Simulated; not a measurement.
# Dielectric response of BaF2 (111) films, part 5 of 5

Aim: the electronic and static ε of fluorite BaF2 (111) from films of several thicknesses in a field.

Plane-wave DFT, PBE, built-in PAW (set soft_1); PAW set soft_1 (the session's first sound run).

So far. Step 27 (The bulk with HSE06): The gap is 8.78 eV. Step 28 (Band edges against the vacuum, levels HSE06): The program warns that the averaged potential varies by 0.17 eV in the slab's middle, which these edges carry as an error.

### 29. Varying the input

This step: plane-wave DFT, PBE, built-in PAW (set soft_1).

System of this step: BaF2 (111), 2 units. The cell holds 6 atoms: 4 F and 2 Ba. Cell: a = 4.384 Å, b = 4.384 Å, c = 23.369 Å, α = 90.0°, β = 90.0°, γ = 120.0°. It derives from BaF2 (fluorite BaF2). Vacuum lies along c.

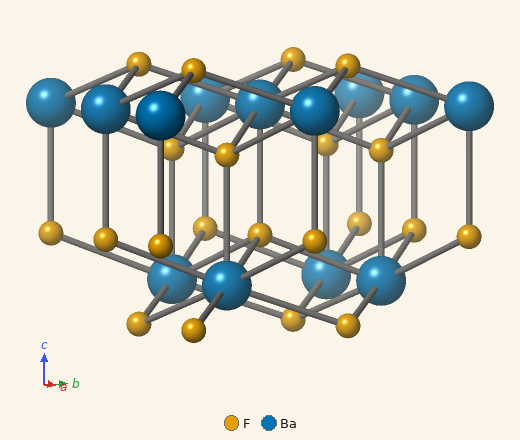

The cell of this step (fluorine orange, barium blue). 2×2×1 cells are drawn. Some periodic images of atoms are drawn too.

An input spoilt on purpose, to show how the run answers: it repeats the earlier run at 0.05 V/Å, 2 units with efield.ramp_position from 0.97 to 0.475, and scf.max_iter set to 80.

input.yaml reads:

```yaml
crystal:
  lattice:
    - [4.3840620409, 0.0, 0.0]
    - [-2.1920310205, 3.7967090992, 0.0]
    - [0.0, 0.0, 23.3693575035]
  atoms:
    - { symbol: F, position: [0.6666666667, 0.3333333333, 0.387504197] }
    - { symbol: Ba, position: [0.3333333333, 0.6666666667, 0.4232476283] }
    - { symbol: F, position: [0.0, 0.0, 0.4638723125] }
    - { symbol: F, position: [0.3333333333, 0.6666666667, 0.5361276816] }
    - { symbol: Ba, position: [0.0, 0.0, 0.5767523772] }
    - { symbol: F, position: [0.6666666667, 0.3333333333, 0.6124958034] }
kpoints:
  mp_grid: { grid: [6, 6, 1] }
hamiltonian:
  xc: pbe
  pseudopotentials: { kind: paw, paw: { folder: soft_1 } }
scf:
  occupations: { method: fixed }
  convergence: { dr2_threshold: 1.0e-10 }
  max_iter: 80
efield:
  axis: 3
  dipole_correction: true
  ramp_position: 0.475
  ramp_width: 0.06
  amplitude: 0.05
output:
  write_potential: true
  write_density: true
  volumetric_format: npy
```

Started as:

```bash
$ dft run input.yaml --threads 4 --pin off --max-ram 8192MiB --backend cpu --events-out ev --progress --plain --runs-dir out
```

Numbers of over 12 decimals in the logs are rounded to 6 here.

The program printed:

```text
Engine: dft, aarch64-unknown-linux-gnu
Pseudopotentials: kind: paw
Pseudopotential: F, paw, valence charge 7, recommended cutoff 420 eV (normal), soft_1/F.paw
Pseudopotential: Ba, paw, valence charge 10, recommended cutoff 420 eV (normal), soft_1/Ba.paw
Functional definition: PBE
  parameter kappa = 0.804
  parameter beta = 0.066725
  exchange = pbe_x(kappa = kappa, mu = beta*pi^2/3)
  correlation = pbe_c(beta = beta)
Crystal: 6 atoms, lattice volume = 388.983 Å³
Basis set: ecut = 420 eV, 7693 PW (Γ)
Bands: 30, of which v1, the nominal top of the filled ones, is band 24 counted from 1 (23 counted from 0)
Symmetry: 6 space group operations
k-points: 7 of 36 (time reversal used)
Non-local potential: F, projectors of the file, l = 0: 2, l = 1: 2, l = 2: 1
Non-local potential: Ba, projectors of the file, l = 0: 3, l = 1: 2, l = 2: 2, l = 3: 2
PAW form: soft (Blöchl's): semilocal exchange-correlation on the pseudo side does not see the compensation charge
PAW one-centre angular grid: F, 110 points (default); XC on 64 Gauss nodes
PAW one-centre angular grid: Ba, 194 points (default); XC on 64 Gauss nodes
Initial density: superposition of atomic densities (neutral atoms: chi_scale 0, normalization atom, screened)
Initial wavefunctions: pseudopotential atomic-orbital guess
Functional: x = pbe(κ = 0.804, μ = 0.219515), c = pbe(β = 0.066725)
Error: efield: ion 2 (F) at fractional coordinate 0.4639 along the field axis lies inside the sawtooth ramp with 2 of the planes that the density is read on at each end, [0.4625, 0.5475] — the ramp must sit in vacuum (an ion there feels the fictitious reversed slope); set or move the ramp (efield.ramp_position / ramp_width) or move the geometry
```

The job ended after 0.16 s (4 threads of Arm Neoverse V1, shared host; peak memory 0.3 GiB).

The program refused the input before any cycle.

The program's message: “Error: efield: ion 2 (F) at fractional coordinate 0.4639 along the field axis lies inside the sawtooth ramp with 2 of the planes that the density is read on at each end, [0.4625, 0.5475] — the ramp mu …”

The fault put into the input: the ramp among the atoms.

### 30. A changed input

Another changed input: it repeats the earlier run at 0.05 V/Å, 2 units with scf.occupations.method from fixed to cold and scf.occupations.width to 0.2.

Edit input.yaml of step 29 so:

```diff
@@ -18,5 +18,4 @@
 scf:
-  occupations: { method: fixed }
+  occupations: { method: cold, width: 0.2 }
   convergence: { dr2_threshold: 1.0e-10 }
-  max_iter: 80
 efield:
@@ -24,3 +23,3 @@
   dipole_correction: true
-  ramp_position: 0.475
+  ramp_position: 0.97
   ramp_width: 0.06
```

The program printed:

```text
[...]
Crystal: 6 atoms, lattice volume = 388.983 Å³
Basis set: ecut = 420 eV, 7693 PW (Γ)
Bands: 30, of which v1, the nominal top of the filled ones, is band 24 counted from 1 (23 counted from 0)
Symmetry: 6 space group operations
k-points: 7 of 36 (time reversal used)
[...]
SCF iter   1: F=—  HF=-15148.981226 eV  |F-HF|=—  |Δ(HF+E_count)|=         —  Δρ=5.72e-2  dr2=1.40e1  ethr=3.10e-3  p=0.035 e·Å  D=1.62e-2 V/Å  ΔV_dip=-0.38 eV  dr2_dipole=2.42e-4  V_vac-E_F(+/−)=9.37/8.68 eV  ⟨swp⟩=11.0  Hψ=1333  notcnv=0
[...]
SCF iter  12: F=-15144.603406 eV  HF=-15144.603406 eV  |F-HF|=7.64e-11  |Δ(HF+E_count)|=  1.95e-10  S|Δr|=    0.00e0  Δρ=1.67e-7  dr2=7.08e-11  ethr=1.00e-12  p=0.019 e·Å  D=9.06e-3 V/Å  ΔV_dip=-0.21 eV  dr2_dipole=1.42e-13  V_vac-E_F(+/−)=4.51/3.65 eV  ⟨swp⟩=16.6  Hψ=1052  notcnv=0
SCF 1 converged in 12 iterations: F = -15144.603406 eV  dr2 = 7.08e-11
[...]
SCF converged after 12 iterations
[...]
Free energy (F): -15144.603406 eV
[...]
Internal energy: -15144.603406 eV  (E = F + TS)
E sigma→0 (E₀):  -15144.603406 eV
Fermi energy:    -0.836907 eV
Step filling:    the computed levels leave a gap of 6.0906 eV = 30.5 smearing widths at the electron count; against every level under it full and every level over it empty, smearing changes F+E_penalty+E_count by -6.01e-104 meV and its σ→0 estimate by -1.08e-100 meV
Dipole field:    D = 0.009063 V/Å  (p = 0.019483 e·Å, saw-weighted, corrected)
Work function:   not extracted (applied field tilts the vacuum); planar V_es + V_field profile in the machine report
[...]
--- Band table (eV; the first three rows and the last of 7) ---
  k-point 0: bands = [... 20 lower, -4.1792, -4.1792, -4.0957, -4.0957, 2.0612, 2.4549, 3.2200, 3.9539, ... 2 higher]
  k-point 1: bands = [... 20 lower, -4.2163, -4.1528, -4.0875, -4.0604, 2.4029, 2.7309, 3.5234, 3.9672, ... 2 higher]
  k-point 2: bands = [... 20 lower, -4.2491, -4.1498, -4.1158, -4.0584, 3.1444, 3.3575, 3.6576, 4.3006, ... 2 higher]
  k-point 6: bands = [... 20 lower, -4.2521, -4.1711, -4.1383, -4.1312, 3.6864, 3.8104, 3.9274, 4.3708, ... 2 higher]
```

It took 3.6 s on 4 threads; peak memory 0.58 GiB.

| quantity | this run | earlier run | difference |
| --- | --- | --- | --- |
| dipole along the normal (e·Å) | 0.01948 | 0.01948 | 6.7e-7 |
| gap on the k-mesh (eV) | 6.091 | 6.091 | 1.2e-6 |

Nothing in the table moves by 0.01 in its unit (for the dipole 0.5 % and 5e-5 e·Å).

The change did no harm here.

### 31. What came out

* electronic ε from the thickness series: 2.34
* static ε from the thickness series: 9.03
* local electronic ε, middle of 5 units: 2.34
* ionisation energy, levels by PBE: 7.49 eV
* electron affinity, levels by PBE: 0.661 eV
* ionisation energy, levels by HSE06: 9.06 eV
* electron affinity, levels by HSE06: 0.279 eV

The films give an electronic ε of 2.34 and a static ε of 9.03. The slope of the series and the field inside the thickest film give 2.34 and 2.34, in agreement. Ions raise ε from 2.34 to 9.03. HSE06 levels deepen the valence edge by 1.57 eV on the same PBE surface dipole. The alignment warns that the averaged potential still varies by 0.17 eV in the slab's middle, which the band edges carry as an error. The in-plane lattice constants are held at typed bulk values. Semilocal functionals tend to overestimate the electronic ε a little.

[Logs are printed without paths, hosts, clocks, repeated set-up lines and the standing remarks that a program may print on its own settings, such as how far it seeks lower states.]

[Hosts, paths, dates, database ids (printed as entryN), source tags and the programs' standing remarks are cut or masked in the printed files.]

[Maps of the electrostatic potential energy from the program leave out the sawtooth potential of an applied field or a dipole correction, so their vacuum need not be flat; planar profiles and work functions include it.]
